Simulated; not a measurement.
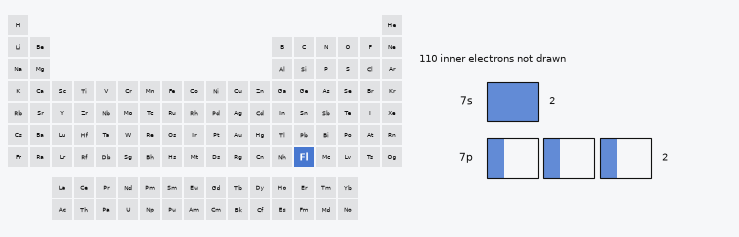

Left, the place of flerovium in the periodic table; right, the outer shells as the input fills them: a box for each of the 2l + 1 orbitals, shaded by the share of the shell that is filled, with the electron count at the right.

Atomic calculation, with input and output: Fl

- system: the neutral flerovium atom in the configuration [Rn] 5f14 6d10 7s2 7p2.
- method: scalar-relativistic Kohn-Sham, PBEsol, spin-unpolarised, spherical densities, point nucleus (the in-house radial solver)

### The input
```
Z 114
configuration [Rn] 5f14 6d10 7s2 7p2
relativity scalar-relativistic
functional pbe_sol,pbe_sol
spin unpolarised
nucleus point
c 137.035999084
```

Energies in input and log are in hartree, lengths in bohr.

Hardware: 1 CPU thread, shared host.

### Output
```
1s      1   2.0000       -7491.37114408
2s      1   2.0000       -1540.28117890
2p      1   6.0000       -1128.85374375
3s      1   2.0000        -414.31495773
3p      1   6.0000        -305.16444927
3d      1  10.0000        -243.90813894
4s      1   2.0000        -119.46558590
4p      1   6.0000         -84.31070192
4d      1  10.0000         -61.03235629
4f      1  14.0000         -39.74380961
5s      1   2.0000         -31.63936461
5p      1   6.0000         -19.91325827
5d      1  10.0000         -11.37587810
5f      1  14.0000          -3.60849617
6s      1   2.0000          -6.06450032
6p      1   6.0000          -2.84612684
6d      1  10.0000          -0.62866037
7s      1   2.0000          -0.58285115
7p      1   2.0000          -0.11854901
Etot -49424.690372561425
Ekin 68198.26141332561
Encl -134339.8402108902
Eh 17415.44306856377
Exc -698.5546435606186
err 2.5597102746459275e-09
it 15
```

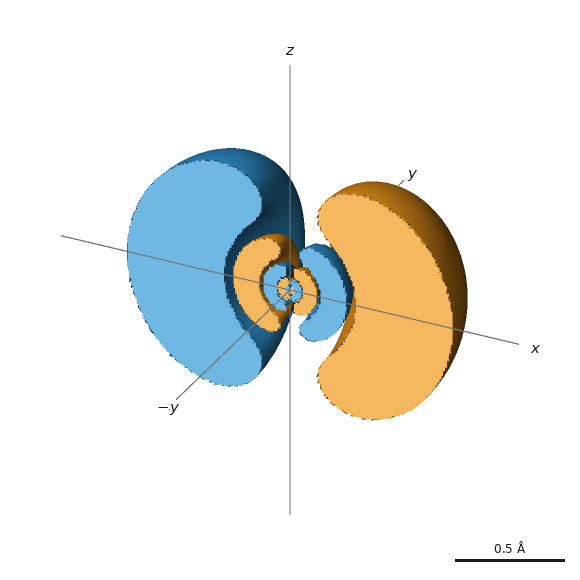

One occupied orbital is shown. The surface of constant |ψ| that holds about 80 % of the electron is drawn, orange where ψ is positive and blue where it is negative, with the half in front of the xz plane cut away and the cut face painted. The radial function comes from the spherical calculation and is multiplied by a real spherical harmonic; the overall sign is chosen so that the largest lobe of P(r) is positive; at the scalar-relativistic level it is the large component. It is 6p(x). It has the nodal plane yz and 4 radial nodes, at r = 0.0442, 0.125, 0.279 and 0.595 bohr; only the outer 3 can be made out at this scale. The outermost maximum of P² lies at 1.02 bohr, ⟨r⟩ = 1.11 bohr, 90 % of the charge lies within 1.57 bohr, and the eigenvalue is −77.4 eV, with 6 electrons in the shell.

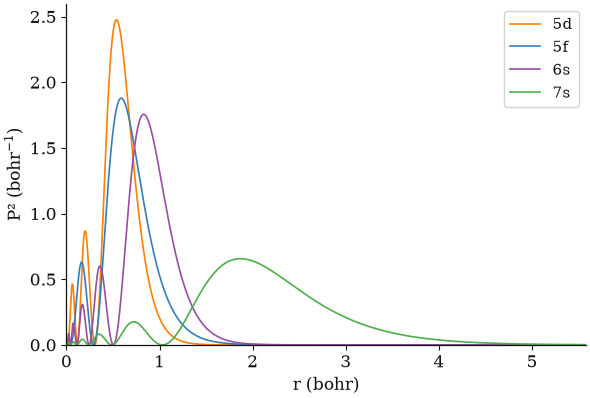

The radial probability densities P² of 7s, 5d, 6s and 5f. 5d: outer maximum at 0.537 bohr, ⟨r⟩ = 0.572 bohr, 2 nodes, eigenvalue −309.6 eV; 5f: outer maximum at 0.589 bohr, ⟨r⟩ = 0.673 bohr, 1 node, eigenvalue −98.2 eV; 6s: outer maximum at 0.830 bohr, ⟨r⟩ = 0.877 bohr, 5 nodes, eigenvalue −165.0 eV; 7s: outer maximum at 1.87 bohr, ⟨r⟩ = 2.15 bohr, 6 nodes, eigenvalue −15.9 eV. The innermost lobes are too small to be seen at this scale.

### Summary

- outcome: converged
- total energy: −49424.6904 hartree
- kinetic energy: 68198.2614 hartree
- electron–nucleus energy: −134339.8402 hartree
- Hartree energy: 17415.4431 hartree
- exchange–correlation energy: −698.554644 hartree
- radius at density 0.001 e/bohr³: 4.84 bohr
- SCF iterations: 15

Cost: the run behind this took 0.3 s of wall time on one thread (processor not recorded).
